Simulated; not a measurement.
**Single-point calculation of Lu$_{5}$N**

The run: single-point calculation of Lu$_{5}$N (slab, 6 atoms in the cell). Method and program: DFT PBE, scalar-relativistic, plane waves, PAW, no spin polarisation.

It belongs to a series of runs on one base structure; here: N lifted by +0.70 A from its best place. Figures and captions count atoms from 1; the log counts them from 0 in places.

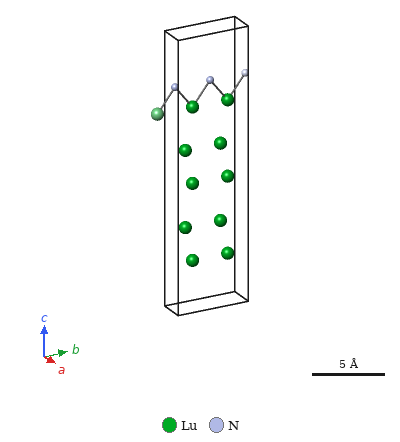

The structure as given in the input (ball-and-stick view of the 1 × 2 repeat of the cell, with the vacuum cut short, seen slightly off an axis; neighbours outside the cell are drawn fainter).

Summary:

```json
{"quantity": "outcome", "value": "converged"}
{"quantity": "electrons treated", "value": "130"}
{"quantity": "free energy", "value": "−74042.7864 eV"}
{"quantity": "work function, top face", "value": "8.12 eV"}
{"quantity": "work function, bottom face", "value": "3.39 eV"}
{"quantity": "Fermi energy", "value": "3.353 eV"}
{"quantity": "gap on the k-point mesh", "value": "none (metallic)"}
{"quantity": "work function (upper face)", "value": "8.12 eV"}
{"quantity": "largest force (length of the vector)", "value": "4.379 eV/Å"}
{"quantity": "hardware", "value": "4 threads of Arm Neoverse V2, 24 GiB of memory available, shared host"}
{"quantity": "wall time", "value": "27 s (CPU time 1.8 min)"}
{"quantity": "peak memory", "value": "1 GiB"}
```

Warnings of the run: the exchange-correlation potential is rough where the density is thin.

Input:
```yaml
crystal:
  lattice:
    - [3.506686488, 0.0, 0.0]
    - [-1.753343244, 3.0368795817, 0.0]
    - [0.0, 0.0, 29.923246382]
  atoms:
    - { symbol: Lu, position: [0.3333333333, 0.6666666666, 0.284060088] }
    - { symbol: Lu, position: [0.6666666667, 0.3333333334, 0.3753206271] }
    - { symbol: Lu, position: [0.3333333333, 0.6666666666, 0.4672684776] }
    - { symbol: Lu, position: [0.6666666667, 0.3333333334, 0.5590722394] }
    - { symbol: Lu, position: [0.3333333333, 0.6666666666, 0.6489515798] }
    - { symbol: "N", position: [0.3333333333, 1.1666666666, 0.7046812355] }
basis:
  ecutwfc: 420
kpoints:
  mp_grid: { grid: [9, 9, 1] }
hamiltonian:
  xc: pbe
scf:
  occupations: { method: gaussian, width: 0.1 }
output:
  forces: true
  eigenvalues: true
  write_density: true
  write_potential: true
  elf: true
  volumetric_format: npy
efield:
  axis: 3
  dipole_correction: true
  ramp_width: 0.04
```

Launched with:
```bash
dft run input.yaml --threads 4 --pin off --max-ram 10240MiB --backend cpu --events-out ev --progress --plain --runs-dir out
```

The program's output:
```
Engine: dft, aarch64-unknown-linux-gnu
Pseudopotentials: kind: paw
Pseudopotential: Lu, paw, valence charge 25, recommended cutoff 420 eV (normal), Lu.paw
Pseudopotential: N, paw, valence charge 5, recommended cutoff 420 eV (normal), N.paw
Functional definition: PBE
  parameter kappa = 0.804
  parameter beta = 0.06672455060314922
  exchange = pbe_x(kappa = kappa, mu = beta*pi^2/3)
  correlation = pbe_c(beta = beta)
Crystal: 6 atoms, lattice volume = 318.664 Å³
Basis set: ecut = 420 eV, 6191 PW (Γ), exchange–correlation on 48×48×432 points (8 copies of the dense FFT grid, shifted against one another)
Bands: 78, of which v1, the nominal top of the filled ones, is band 65 counted from 1 (64 counted from 0)
Symmetry: 2 space group operations
Space group: Cm (ITA 8), of the structure as read, at distance tolerance 6.8e-5 Å
k-points: 25 of 81 (time reversal used)
Non-local potential: Lu, projectors of the file, l = 0: 3, l = 1: 2, l = 2: 2, l = 3: 3
Non-local potential: N, projectors of the file, l = 0: 2, l = 1: 2, l = 2: 1
PAW form: soft (Blöchl's): semilocal exchange-correlation on the pseudo side does not see the compensation charge
PAW one-centre angular grid: Lu, 590 points (default); XC on 64 Gauss nodes
PAW one-centre angular grid: N, 110 points (default); XC on 64 Gauss nodes
Initial density: superposition of atomic densities (neutral atoms: chi_scale 0, normalization atom), corrected by the library's trained network
Initial wavefunctions: pseudopotential atomic-orbital guess
Functional: x = pbe(κ = 0.804, μ = 0.2195149727645171), c = pbe(β = 0.06672455060314922)
SCF iter   1: F=—  HF=-74042.869952 eV  |F-HF|=—  |Δ(HF+E_count)|=         —  Δρ=6.72e-3  dr2=7.10e0  ethr=1.77e-3  p=-0.271 e·Å  D=-1.54e-1 V/Å  ΔV_dip=4.61 eV  dr2_dipole=2.47e0  V_vac-E_F(+/−)=7.91/3.30 eV  ⟨swp⟩=8.0  Hψ=8597  notcnv=0
efield: sawtooth ramp at fractional position 0.9744 (placed from the atoms, in the widest stretch of the axis that holds none; the zero of the levels goes with the place), width 0.0400; the density the first Hamiltonian is built on has a dipole p = -0.271 e·Å; the dipole correction subtracts the counter field D = -1.54e-1 V/Å, which shifts the + side's vacuum level by +4.61 eV against the − side's; the planar-averaged density in the ramp window peaks in size at 1.2e-5 e/Å³
preconditioner: auto → LDOS  [metal: Δε(μ)=0.010 eV  Ē_g=11.813 eV  σ=0.100 eV  W_gap=0.06  n_scr=88 (ndim 8)  ℏωp=22.8 eV  f_vac=0.483  D(μ)=11.93/eV (n_scr^D=114)  β→1.0]
SCF iter   2: F=—  HF=-74042.805900 eV  |F-HF|=—  |Δ(HF+E_count)|=   6.41e-2  Δρ=3.15e-3  dr2=1.58e-1  ethr=1.77e-3  p=-0.274 e·Å  D=-1.56e-1 V/Å  ΔV_dip=4.66 eV  dr2_dipole=5.37e-2  V_vac-E_F(+/−)=8.06/3.40 eV  ⟨swp⟩=3.0  Hψ=2638  notcnv=0  defer=97
SCF iter   3: F=—  HF=-74042.796721 eV  |F-HF|=—  |Δ(HF+E_count)|=   9.18e-3  Δρ=1.71e-3  dr2=1.30e-2  ethr=1.21e-4  p=-0.276 e·Å  D=-1.56e-1 V/Å  ΔV_dip=4.68 eV  dr2_dipole=1.62e-3  V_vac-E_F(+/−)=8.08/3.40 eV  ⟨swp⟩=3.1  Hψ=3785  notcnv=0  defer=99
SCF iter   4: F=—  HF=-74042.785909 eV  |F-HF|=—  |Δ(HF+E_count)|=   1.08e-2  Δρ=7.54e-4  dr2=1.00e-2  ethr=1.00e-5  p=-0.276 e·Å  D=-1.57e-1 V/Å  ΔV_dip=4.69 eV  dr2_dipole=2.47e-3  V_vac-E_F(+/−)=8.09/3.40 eV  ⟨swp⟩=3.3  Hψ=4523  notcnv=0  defer=66
SCF iter   5: F=—  HF=-74042.785979 eV  |F-HF|=—  |Δ(HF+E_count)|=   6.95e-5  Δρ=3.59e-4  dr2=1.32e-3  ethr=7.70e-6  p=-0.277 e·Å  D=-1.57e-1 V/Å  ΔV_dip=4.71 eV  dr2_dipole=4.08e-5  V_vac-E_F(+/−)=8.11/3.40 eV  ⟨swp⟩=1.0  Hψ=1848  notcnv=0  defer=66
SCF iter   6: F=—  HF=-74042.786108 eV  |F-HF|=—  |Δ(HF+E_count)|=   1.30e-4  Δρ=1.58e-4  dr2=2.04e-4  ethr=1.02e-6  p=-0.278 e·Å  D=-1.58e-1 V/Å  ΔV_dip=4.72 eV  dr2_dipole=6.90e-7  V_vac-E_F(+/−)=8.12/3.40 eV  ⟨swp⟩=2.0  Hψ=2878  notcnv=0  defer=66
SCF iter   7: F=—  HF=-74042.786135 eV  |F-HF|=—  |Δ(HF+E_count)|=   2.71e-5  Δρ=1.27e-4  dr2=1.58e-4  ethr=1.57e-7  p=-0.278 e·Å  D=-1.58e-1 V/Å  ΔV_dip=4.73 eV  dr2_dipole=6.61e-5  V_vac-E_F(+/−)=8.12/3.40 eV  ⟨swp⟩=3.0  Hψ=3573  notcnv=0  defer=66
SCF iter   8: F=—  HF=-74042.786109 eV  |F-HF|=—  |Δ(HF+E_count)|=   2.60e-5  Δρ=5.60e-5  dr2=1.66e-5  ethr=1.21e-7  p=-0.278 e·Å  D=-1.58e-1 V/Å  ΔV_dip=4.73 eV  dr2_dipole=6.10e-8  V_vac-E_F(+/−)=8.12/3.39 eV  ⟨swp⟩=3.0  Hψ=3304  notcnv=0  defer=66
SCF iter   9: F=—  HF=-74042.786448 eV  |F-HF|=—  |Δ(HF+E_count)|=   3.38e-4  Δρ=3.07e-5  dr2=5.45e-6  ethr=1.28e-8  p=-0.279 e·Å  D=-1.58e-1 V/Å  ΔV_dip=4.73 eV  dr2_dipole=5.76e-7  V_vac-E_F(+/−)=8.13/3.39 eV  ⟨swp⟩=2.5  Hψ=3448  notcnv=0  defer=66
SCF iter  10: F=—  HF=-74042.786448 eV  |F-HF|=—  |Δ(HF+E_count)|=   5.09e-7  Δρ=1.15e-5  dr2=1.36e-6  ethr=4.19e-9  p=-0.279 e·Å  D=-1.58e-1 V/Å  ΔV_dip=4.73 eV  dr2_dipole=3.02e-8  V_vac-E_F(+/−)=8.13/3.39 eV  ⟨swp⟩=2.5  Hψ=3106  notcnv=0  defer=69
SCF iter  11: F=—  HF=-74042.786449 eV  |F-HF|=—  |Δ(HF+E_count)|=   2.28e-7  Δρ=7.41e-6  dr2=3.92e-7  ethr=1.05e-9  p=-0.279 e·Å  D=-1.58e-1 V/Å  ΔV_dip=4.73 eV  dr2_dipole=1.31e-8  V_vac-E_F(+/−)=8.13/3.39 eV  ⟨swp⟩=2.0  Hψ=3413  notcnv=0  defer=69
SCF iter  12: F=-74042.786449 eV  HF=-74042.786449 eV  |F-HF|=1.71e-8  |Δ(HF+E_count)|=   7.45e-8  Δρ=3.18e-6  dr2=6.79e-8  ethr=7.69e-11  p=-0.279 e·Å  D=-1.58e-1 V/Å  ΔV_dip=4.73 eV  dr2_dipole=6.13e-9  V_vac-E_F(+/−)=8.13/3.39 eV  ⟨swp⟩=19.4  Hψ=21182  notcnv=0
SCF 1 converged in 12 iterations: F = -74042.786449 eV  dr2 = 6.79e-8
  greatest PAW one-centre occupation: 0.998 electrons in one spin orbital (limit 2), on the Lu atom at site 3 (counted from 0), in its partial waves of l = 0
```

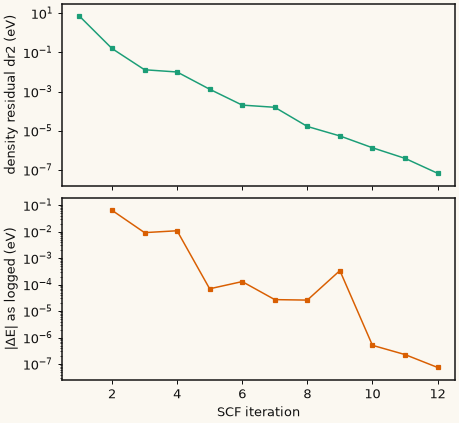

Convergence of the self-consistent field: density residual dr2 and size of the energy change against the SCF iteration. The residual falls at every step.

```
WARN: The output density's exchange-correlation potential varies sharply where the density is thin. Do not read a vacuum level from v_tot or v_xc, or from such a field of the output density. On a cell that repeats whose density bears no net charge and no dipole along the vacuum's axis use v_es (v_loc + v_h of the components); under efield.dipole_correction with no amplitude use v_es + v_field, which holds any external_charges[].barrier, or the levels of the report's work_function block, which leave it out; under a non-zero efield.amplitude the vacuum is tilted and has no level; on a cell that repeats and bears such a dipole with no correction it is tilted too, and efield.dipole_correction with no amplitude gives each side of its ramp a level where efield: is served; in a cell that repeats whose density bears a net charge (total_charge, or a fill off its count) it is curved and has none; of a slab under crystal.periodic whose density bears no net charge use v_es, which has a level on each side, short of where the two are joined; of another it falls or rises all the way out and has none; of a slab beside external_charges read slab_vacuum_level instead, which it has where they leave it neutral. The grid or the basis barely resolves most such structure, and the values can differ between equally converged runs; as a rule a tighter scf.convergence.dr2_threshold does not remove it. Where the density itself ripples (under the LDA too) a higher basis.ecutwfc lessens it. The files hold the spikes' plane waves up to the density's cutoff. Files: v_tot_of_output_density and the like, and their columns of v_z.tsv (output.write_potential); v_xc_of_output_density and the like, and their columns of v_comp_z.tsv (output.write_potential_components). Measured: with its Gaussian average of σ = 0.25 Å subtracted twice, the exchange-correlation potential is over 0.1 eV at 1 of the grid points where the equally averaged density (valence and model cores) is under 1e-3 e/Å³, and 0.102 eV at the most among them, at an averaged density of 3.2e-7 e/Å³. The input density's (outcome.potential() and, of a run that writes arrays, v_tot and v_xc) is over 0.1 eV, so measured, at 209 points of its own thin density, 0.170 eV at the most. See output.write_potential in the manual, Limitations
SCF converged after 12 iterations
Free energy (F): -74042.786449 eV
Harris-Foulkes:  -74042.786449 eV  (|F-HF|=1.71e-8)
Internal energy: -74042.716543 eV  (E = F + TS)
E sigma→0 (E₀):  -74042.751496 eV
Entropy (-TS):   -0.069906 eV (-11.651 meV/atom)
Fermi energy:    3.352535 eV
Dipole field:    D = -0.158106 V/Å  (p = -0.278432 e·Å, saw-weighted, corrected)
Work function:   Φ+ = 8.1242 eV   Φ− = 3.3932 eV
Levels:          The Fermi level and band energies are counted from a zero that moves with the ramp; work functions are not
--- Per-component energies (eV) ---
  E_band       = -1316.741271
  E_kinetic    = 2205.200408
  E_local      = -236243.948578  (includes V_loc(G=0)·N_el)
  E_nonlocal   = 2929.336896
  E_hartree    = 114707.986442
  E_xc         = -1143.631399
  E_vxc        = -1357.745076  (∫ρ·V_xc dr)
  E_paw        = -36996.460829  (= ΣΔE_a)
  E_vpaw       = 1745.615505  (= ΣTr[D̂ρ^β])
  E_aug_tail   = 0.000258  (compensation charges beyond the density's cutoff)
  E_efield     = 0.022011  (sawtooth field / dipole correction)
  E_vefield    = -11.206171  (∫n·V_field dr)
  E_ewald      = 80498.778246
  E_smearing   = -0.069906  (= −TS)
  E_closure    = -0.000000  (closes the sum)
  Σ components = -74042.786449   (vs F -74042.786449, Δ=0.00e0)
--- Forces (eV/Å), atoms counted from 1 ---
  atom   1  Lu     0.00501014     0.00289261     0.06335794
  atom   2  Lu     0.00090956     0.00052513    -0.03203761
  atom   3  Lu     0.03522540     0.02033739     0.00005619
  atom   4  Lu    -0.10036618    -0.05794644    -0.56104133
  atom   5  Lu    -0.02315235    -0.01336702     4.37877534
  atom   6  N      0.08236479     0.04755333    -3.84914228
  max |Σ_I F_I| component: 3.18e-5 eV/Å
--- Band table (eV; the first three rows and the last of 25) ---
  k-point 0: bands = ["-53.3740", "-52.8063", "-52.7535", "-52.6871", "-52.0855", "-24.1265", "-23.8645", "-23.8635", "-23.6766", "-23.4754", "-23.3341", "-23.3259", "-23.2692", "-23.2689", "-23.2662", "-23.1942", "-23.1934", "-22.7309", "-22.7233", "-22.5149", "-8.3289", "-2.4051", "-2.1535", "-2.1430", "-2.1171", "-2.1169", "-2.1038", "-2.1032", "-2.0598", "-1.7717", "-1.6156", "-1.6082", "-1.5827", "-1.5821", "-1.5712", "-1.5693", "-1.5621", "-1.5440", "-1.5246", "-1.5235", "-1.5178", "-1.5091", "-1.5075", "-1.4902", "-1.4766", "-1.4661", "-1.4546", "-1.4540", "-1.4388", "-1.4382", "-1.3972", "-0.9397", "-0.9190", "-0.8738", "-0.8738", "-0.8586", "-0.8476", "-0.8103", "-0.7651", "0.3087", "0.9605", "3.3990", "3.4190", "3.4828", "4.0825", "4.1695", "4.6304", "5.3127", "5.3155", "5.3980", "5.4821", "5.4951", "5.5930", "5.5958", "5.8837", "5.9787", "6.0626", "6.4590"]
  k-point 1: bands = ["-53.3722", "-52.8043", "-52.7517", "-52.6853", "-52.0836", "-24.1196", "-23.9034", "-23.8733", "-23.6636", "-23.4797", "-23.3656", "-23.3421", "-23.3130", "-23.2767", "-23.2628", "-23.2264", "-23.2019", "-22.7470", "-22.7188", "-22.5479", "-8.2795", "-2.1487", "-2.1409", "-2.1235", "-2.1167", "-2.1140", "-2.1065", "-2.1045", "-2.0679", "-1.6123", "-1.6052", "-1.5839", "-1.5795", "-1.5770", "-1.5705", "-1.5562", "-1.5407", "-1.5277", "-1.5264", "-1.5213", "-1.5182", "-1.5077", "-1.4929", "-1.4832", "-1.4746", "-1.4723", "-1.4560", "-1.4517", "-1.4429", "-1.4394", "-1.4054", "-0.9341", "-0.9184", "-0.8757", "-0.8744", "-0.8626", "-0.8415", "-0.8189", "-0.5084", "0.5667", "1.2291", "3.0474", "3.4490", "3.6718", "3.8873", "3.9866", "4.5386", "4.8991", "5.0376", "5.2684", "5.4983", "5.5452", "5.7238", "5.7573", "5.8048", "6.0652", "6.2248", "6.3820"]
  k-point 2: bands = ["-53.3675", "-52.7992", "-52.7471", "-52.6810", "-52.0789", "-24.1025", "-24.0012", "-23.8964", "-23.6323", "-23.5181", "-23.4463", "-23.3859", "-23.3688", "-23.3157", "-23.2994", "-23.2632", "-23.2220", "-22.7978", "-22.7070", "-22.6203", "-8.1579", "-2.1358", "-2.1306", "-2.1200", "-2.1172", "-2.1091", "-2.1058", "-2.0855", "-1.6010", "-1.5952", "-1.5841", "-1.5819", "-1.5729", "-1.5692", "-1.5466", "-1.5424", "-1.5348", "-1.5273", "-1.5234", "-1.5166", "-1.5094", "-1.4922", "-1.4701", "-1.4681", "-1.4572", "-1.4561", "-1.4459", "-1.4431", "-1.4227", "-1.3246", "-0.9221", "-0.9177", "-0.8800", "-0.8760", "-0.8660", "-0.8407", "-0.8245", "-0.7574", "0.1591", "1.2011", "1.8994", "2.6873", "3.3158", "3.4116", "3.5904", "3.7152", "4.1251", "4.1728", "4.5884", "4.9007", "5.2751", "5.3352", "5.9371", "6.0025", "6.0849", "6.1540", "6.3934", "6.5699"]
  k-point 24: bands = ["-53.3579", "-52.7886", "-52.7376", "-52.6719", "-52.0693", "-24.1769", "-24.0683", "-23.9655", "-23.6790", "-23.6399", "-23.5329", "-23.4846", "-23.4422", "-23.3751", "-23.3636", "-23.3049", "-23.2814", "-23.0207", "-22.6925", "-22.6183", "-7.9333", "-2.1377", "-2.1334", "-2.1322", "-2.1052", "-2.1048", "-2.0934", "-2.0869", "-1.5994", "-1.5981", "-1.5936", "-1.5677", "-1.5646", "-1.5568", "-1.5479", "-1.5434", "-1.5387", "-1.5375", "-1.5113", "-1.5076", "-1.5022", "-1.4944", "-1.4787", "-1.4703", "-1.4700", "-1.4445", "-1.4420", "-1.4340", "-1.4250", "-0.9188", "-0.9136", "-0.8930", "-0.8613", "-0.8516", "-0.8430", "-0.8282", "1.2688", "1.4193", "1.7020", "1.8943", "1.9782", "2.1150", "2.7043", "2.8448", "3.0533", "3.2501", "3.3150", "3.8420", "4.3648", "4.5319", "4.7232", "5.1092", "5.2124", "5.9716", "6.4525", "6.8044", "7.3263", "8.3847"]
```

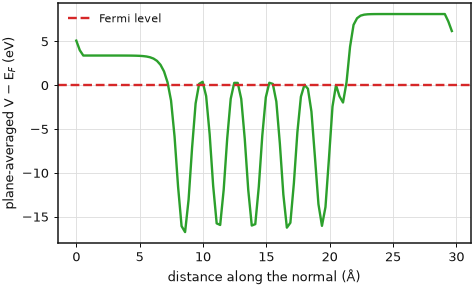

Plane average of the electrostatic potential energy of an electron across the cell, from the Fermi level. The vacuum level lies 8.12 eV above the Fermi level on the upper side and 3.39 eV on the lower.

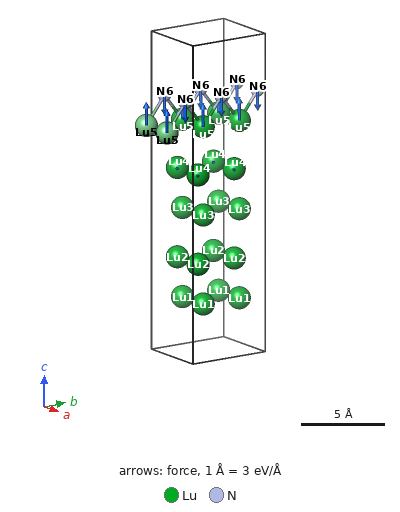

Forces on the atoms as blue arrows (ball-and-stick view of the 2 × 2 repeat of the cell, with the vacuum cut short, seen slightly off an axis; neighbours outside the cell are drawn fainter; atoms are numbered from 1 in the order of the input); the smallest are left out. The largest act on Lu5 (4.38 eV/Å); N6 (3.85 eV/Å). The geometry is not a stationary point of this energy.

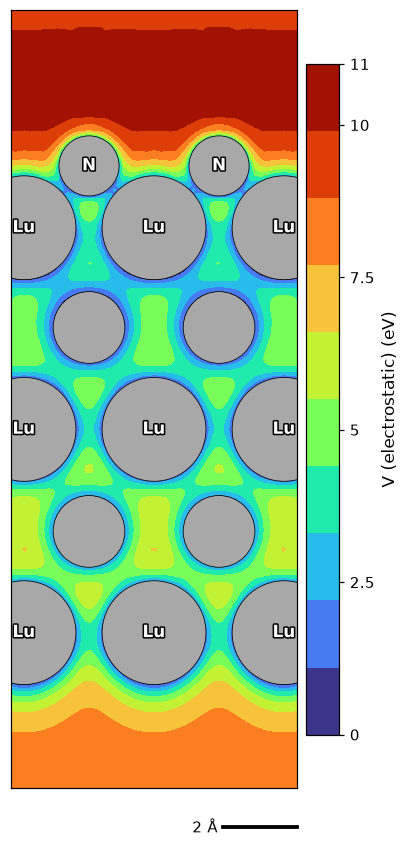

Electrostatic potential (local pseudopotential plus Hartree) felt by an electron on the (100) plane of the calculation cell, a cut from vacuum to vacuum. Grey discs, where drawn, cover atomic cores. The section cuts through Lu and N sites. In a PAW calculation such maps are meaningful between the atoms, not at the nuclei.
